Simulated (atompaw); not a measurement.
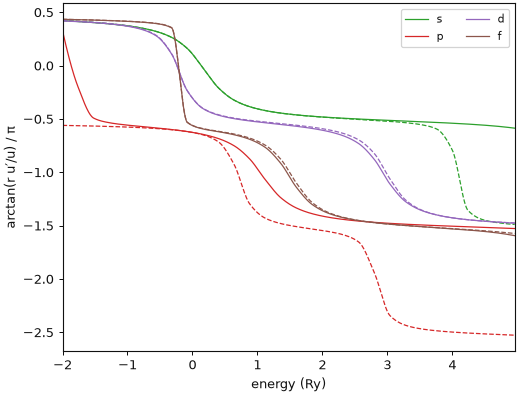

Unwrapped phase arctan(r u′/u) in units of π against energy, all-electron (solid) and pseudo (dashed); the pseudo phase is matched to the all-electron one at the reference energy. Here u = r R(r). A near-vertical step is a level narrower than the spacing of the points behind the curves.

Input of atompaw 4.2.0.5:

```
Pm 61
GGA-PBE scalarrelativistic loggrid 2001 logderivrange -2 5 176
6 6 5 4 0 0
6 1 0
5 2 0
4 3 5
0 0 0
c
c
c
c
c
v
c
c
c
c
v
c
c
v
v
3
3.00 2.75 2.95 2.70
y
0.2
n
y
5.2
n
y
4.1
n
y
3.2
n
custom polynom2 7 10 vanderbiltortho gaussian
4 -0.5 troulliermartins
3.00
3.00
3.00
3.00
3.00
3.00
1.50
1.50
```

Launched with:
```bash
atompaw < Pm.input > Pm.log
```

Functional and relativity: PBE, scalar-relativistic.

Is there a sign of a ghost state?

Going away from the reference energies, the phases part by more than π/2 in: s at about 4.1 Ry (above its reference energy, pseudo phase lower); p at about 2.8 Ry (above its reference energy, pseudo phase lower); p at about -1.8 Ry (below its reference energy, pseudo phase lower, at the 5p core level, which only the all-electron atom has). Such a step is either a state that only one of the two atoms has or an ordinary level shifted in energy. The separate test gives: ghost state below the valence levels: s at -35.6 eV. The bound ghosts lie below the range of the plot.

Counted from its reference energy, which channel leaves the all-electron phase first?

The p channel: its phase error passes 0.05 rad 0.4 Ry above its reference energy, against 1.2 Ry for f.

Over which energies does the pseudo-atom scatter like the all-electron atom (phases within 0.05 rad)?

s: up to about 3.3 Ry; p: between about -0.9 and 0.3 Ry; d: up to about 2.1 Ry; f: up to about 1.0 Ry.

The atompaw run behind this took 26 s of wall time on one thread (processor not recorded).
